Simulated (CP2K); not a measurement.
# [C2H5GeO2]− (SMILES [CH3][GeH2][C](=O)[O-]) at AM1

What is the vertical ionisation energy of [C2H5GeO2]− at AM1? 

The calculation is run with CP2K 2026.2.

2 further runs of the same task are left out: 2 set aside as unsound or not needed.

## Step 1: The system as given

[C2H5GeO2]−: 10 atoms, total charge -1, spin state singlet. SMILES: `[CH3][GeH2][C](=O)[O-]`. The shape comes from GFN2-xTB, which is rough for such elements, and wasn't checked as a minimum. This is one conformer, not always the lowest.

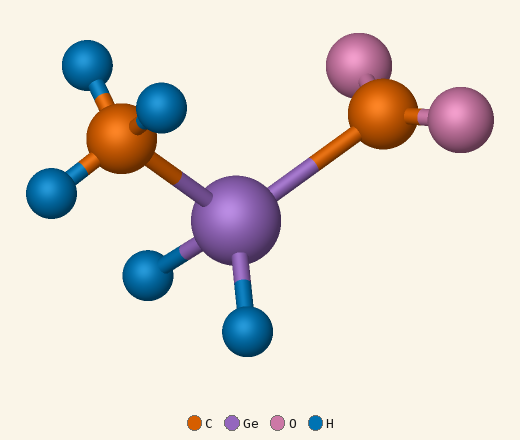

The structure, seen from a chosen angle (carbon orange, germanium purple, oxygen pink, hydrogen blue).

## Step 2: The energy at AM1

File molecule.pdb:

```
HETATM    1 C    MOL A   1      -1.152  -0.927   0.407  1.00  0.00           C
HETATM    2 Ge   MOL A   1       0.682  -0.072   0.292  1.00  0.00          GE
HETATM    3 C    MOL A   1       0.831   1.672  -1.125  1.00  0.00           C
HETATM    4 O    MOL A   1       0.604   2.706  -0.557  1.00  0.00           O
HETATM    5 O    MOL A   1       1.081   1.279  -2.233  1.00  0.00           O
HETATM    6 H    MOL A   1      -1.889  -0.208   0.763  1.00  0.00           H
HETATM    7 H    MOL A   1      -1.158  -1.779   1.083  1.00  0.00           H
HETATM    8 H    MOL A   1      -1.476  -1.270  -0.574  1.00  0.00           H
HETATM    9 H    MOL A   1       0.962   0.012   1.860  1.00  0.00           H
HETATM   10 H    MOL A   1       1.515  -1.413   0.083  1.00  0.00           H
END
```

File calc.inp:

```
&FORCE_EVAL
  METHOD QUICKSTEP
  &DFT
    CHARGE -1
    MULTIPLICITY 1
    &QS
      METHOD AM1
      EPS_DEFAULT 1.0E-10
      &SE
        &COULOMB
          CUTOFF [angstrom] 50
          RC_RANGE [angstrom] 0
        &END COULOMB
        &EXCHANGE
          CUTOFF [angstrom] 50
          RC_RANGE [angstrom] 0
        &END EXCHANGE
      &END SE
    &END QS
    &POISSON
      PERIODIC NONE
      POISSON_SOLVER ANALYTIC
    &END POISSON
    &SCF
      SCF_GUESS ATOMIC
      EPS_SCF 1.0E-06
      MAX_SCF 80
      ADDED_MOS 8
      &DIAGONALIZATION
        ALGORITHM STANDARD
      &END DIAGONALIZATION
      &MIXING
        METHOD DIRECT_P_MIXING
        ALPHA 0.4
      &END MIXING
    &END SCF
    &PRINT
      &MOMENTS
        PERIODIC F
        REFERENCE COM
        MAX_MOMENT 1
      &END MOMENTS
      &MO ON
        ENERGIES T
        OCCUPATION_NUMBERS T
        NDIGITS 6
        &EACH
          QS_SCF 0
        &END EACH
        ADD_LAST NUMERIC
      &END MO
      &HIRSHFELD OFF
      &END HIRSHFELD
    &END PRINT
  &END DFT
  &SUBSYS
    &CELL
      ABC [angstrom] 15.4 16.5 16.1
      PERIODIC NONE
    &END CELL
    &TOPOLOGY
      COORD_FILE_NAME molecule.pdb
      COORD_FILE_FORMAT PDB
      CONN_FILE_FORMAT OFF
      &CENTER_COORDINATES
      &END CENTER_COORDINATES
    &END TOPOLOGY
  &END SUBSYS
&END FORCE_EVAL

&GLOBAL
  PROJECT_NAME calc
  RUN_TYPE ENERGY
  PRINT_LEVEL MEDIUM
&END GLOBAL
```

On the command line:

```
$ OMP_NUM_THREADS=1 cp2k.psmp -i calc.inp -o calc.out
```

Standard output:

```text
CP2K| version string:                                       CP2K version 2026.2
[...]
 GLOBAL| Method name                                                        CP2K
[...]
 GLOBAL| Run type                                                         ENERGY
[...]
                             - Atoms:                                         10
[...]
                             - Spherical basis functions:                     25
[...]
 Number of electrons:                                                         30
[...]
     1 P_Mix/Diag. 0.40E+00    0.0     0.78499290       -31.8609854259 -3.19E+01
[...]
    19 DIIS/Diag.  0.24E-06    0.0     0.00000040       -38.5494592474 -5.68E-12
  *** SCF run converged in    19 steps ***
  Core-core repulsion energy [eV]:                           1907.80777377892900
  Core Hamiltonian energy [eV]:                             -1715.11375181419203
  Two-electron integral energy [eV]:                        -2483.35631001671300
  Electronic energy [eV]:                                   -2956.79190682254875
  Total energy [eV]:                                        -1048.98413304361975
  Atomic reference energy [eV]:                              1044.68554025449771
  Heat of formation [kcal/mol]:                               -99.12791247728838
[...]
 SE_DIPOLE| Moment [Debye]          0.94163046       2.90590198      -2.11650861
 SE_DIPOLE| Derivative [a.u.]       0.00000000       0.00000000       0.00000000
 ENERGY| Total FORCE_EVAL ( QS ) energy [hartree]            -38.549459247397962
[...]
```

Run time: 0.92 s. Hardware: 1 thread of Intel Xeon 6975P-C (Granite Rapids), shared host; peak memory 0.19 GiB.

## Step 3: Doublet neutral C2H5GeO2

molecule.pdb is that of step 2.

File run.inp:

```
&GLOBAL
  PROJECT_NAME run
  RUN_TYPE ENERGY
  PRINT_LEVEL MEDIUM
&END GLOBAL
&FORCE_EVAL
  METHOD QS
  &DFT
    MULTIPLICITY 2
    UNRESTRICTED_KOHN_SHAM T
    # Quickstep
    &QS
      METHOD AM1
      EPS_DEFAULT 1.0E-10
      &SE
        &COULOMB
          CUTOFF [angstrom] 50
          RC_RANGE [angstrom] 0
        &END COULOMB
        &EXCHANGE
          CUTOFF [angstrom] 50
          RC_RANGE [angstrom] 0
        &END EXCHANGE
      &END SE
    &END QS
    # cluster boundary conditions
    &POISSON
      PERIODIC NONE
      POISSON_SOLVER ANALYTIC
    &END POISSON
    # SCF settings
    &SCF
      SCF_GUESS ATOMIC
      EPS_SCF 1.0E-06
      MAX_SCF 50
      &OT
        MINIMIZER DIIS
        PRECONDITIONER FULL_ALL
      &END OT
      &OUTER_SCF
        EPS_SCF 1.0E-06
        MAX_SCF 8
      &END OUTER_SCF
    &END SCF
    &PRINT
      &MOMENTS
        PERIODIC F
        REFERENCE COM
        MAX_MOMENT 1
      &END MOMENTS
      &MO_CUBES
        NLUMO 1
        NHOMO -1
        WRITE_CUBE F
      &END MO_CUBES
      &HIRSHFELD OFF
      &END HIRSHFELD
    &END PRINT
  &END DFT
  # atoms, cell and kinds
  &SUBSYS
    # vacuum box
    &CELL
      ABC 15.4 16.5 16.1
      PERIODIC NONE
    &END CELL
    &TOPOLOGY
      COORD_FILE_NAME molecule.pdb
      COORD_FILE_FORMAT PDB
      CONN_FILE_FORMAT OFF
      &CENTER_COORDINATES
      &END CENTER_COORDINATES
    &END TOPOLOGY
  &END SUBSYS
&END FORCE_EVAL
```

On the command line:

```
$ OMP_NUM_THREADS=1 cp2k.psmp run.inp > run.out
```

Standard output:

```text
CP2K| version string:                                       CP2K version 2026.2
[...]
 GLOBAL| Method name                                                        CP2K
[...]
 GLOBAL| Run type                                                         ENERGY
[...]
                             - Atoms:                                         10
[...]
                             - Spherical basis functions:                     25
[...]
 Number of electrons:                                                         15
[...]
     1 OT DIIS     0.15E+00    0.0     0.19253194       -32.7386183271 -3.27E+01
[...]
    14 OT DIIS     0.15E+00    0.0     0.00000081       -38.4411337395 -3.68E-10
  *** SCF run converged in    14 steps ***
  Core-core repulsion energy [eV]:                           1907.80777377892900
  Core Hamiltonian energy [eV]:                             -1675.53257398318306
  Two-electron integral energy [eV]:                        -2556.62329172637556
  Electronic energy [eV]:                                   -2953.84421984637083
  Total energy [eV]:                                        -1046.03644606744183
  Atomic reference energy [eV]:                              1044.68554025449771
  Heat of formation [kcal/mol]:                               -31.15263058400289
[...]
 SE_DIPOLE| Moment [Debye]          0.45907688       2.12433169      -1.64426955
 SE_DIPOLE| Derivative [a.u.]       0.00000000       0.00000000       0.00000000
 *** WARNING in qs_scf_post_se.F:140 :: Printing of MO cube files not ***
 *** implemented for Semi-Empirical method.                           ***
 ENERGY| Total FORCE_EVAL ( QS ) energy [hartree]            -38.441133739525355
[...]
```

Wall time 1.5 s (1 thread of Intel Xeon 6975P-C (Granite Rapids), shared host); peak memory 0.19 GiB.

## Step 4: Results

At AM1:

```
                                           quantity           value
                  singlet [C2H5GeO2]−: total energy    -38.54946 Eh
                   singlet [C2H5GeO2]−: HOMO energy        -3.28 eV
                   singlet [C2H5GeO2]−: LUMO energy         5.34 eV
                 singlet [C2H5GeO2]−: HOMO–LUMO gap         8.62 eV
             singlet [C2H5GeO2]−: heat of formation  -99.1 kcal/mol
             doublet neutral C2H5GeO2: total energy    -38.44113 Eh
            doublet neutral C2H5GeO2: dipole moment          2.73 D
        doublet neutral C2H5GeO2: heat of formation  -31.2 kcal/mol
vertical detachment energy (to the doublet neutral)        2.948 eV
```

What this shows: The vertical ionisation energy comes to 2.95 eV (284 kJ/mol).
